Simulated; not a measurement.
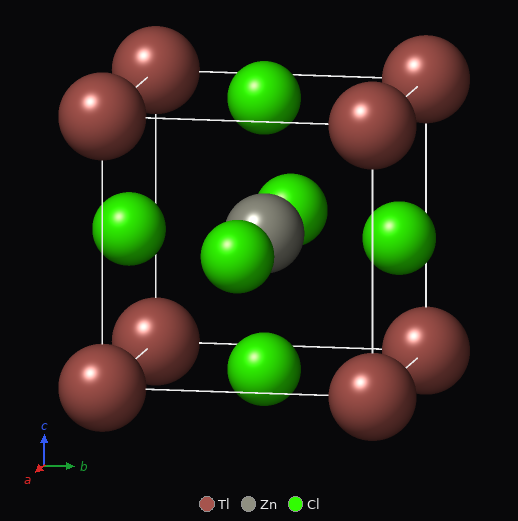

The image is a spheres-only drawing of a crystal, viewed slightly off an axis. Lines trace the edges of the conventional unit cell.

TlZnCl$_{3}$, cubic perovskite, space group Pm-3m (No. 221), a = 4.907 Å, b = 4.907 Å, c = 4.907 Å, α = 90.00°, β = 90.00°, γ = 90.00°. Starting structure: a structure type filled with these elements by a generator (whether the compound takes this form wasn't checked). Earlier steps of the study may have refined or changed the cell and positions. A calculation with the program used it as input.

This one geometry was computed with an electronic-structure code (DFT, plane waves, PAW) at three levels of theory: PBE, HSE06 and r2SCAN. It was relaxed beforehand with r2SCAN.

### Which level gives the highest pressure at this volume, and what does that say about its equilibrium volume?

Highest: PBE (1.7 GPa), which points to the largest equilibrium volume. Lowest, with the smallest volume: r2SCAN (0.0 GPa). Levels within 0.5 GPa of each other can't be told apart.

### How does the band gap change with the level of theory?

PBE: a gap of 1.63 eV, indirect; r2SCAN: a gap of 2.29 eV, indirect; HSE06: a gap of 2.93 eV, indirect.

### Collect the results in a table.

| level | cutoff (eV) | k-mesh of the run's cell | gap (eV) | pressure (GPa) |
| --- | --- | --- | --- | --- |
| PBE | 420 | 6×6×6 | 1.63 | 1.7 |
| HSE06 | 420 | 4×4×4 | 2.93 | 1.0 |
| r2SCAN | 500 | 6×6×6 | 2.29 | 0.0 |

Gaps are taken on the k-mesh, the band path or extra points of each run.

Wall-clock times with 5 atoms in the input: PBE single point, 3 s; r2SCAN single point, 6.6 s; HSE06 single point, 77 s. They ran on 2 threads (processor not recorded). The times give a sense of scale, and aren't a controlled comparison. The program was a development build.
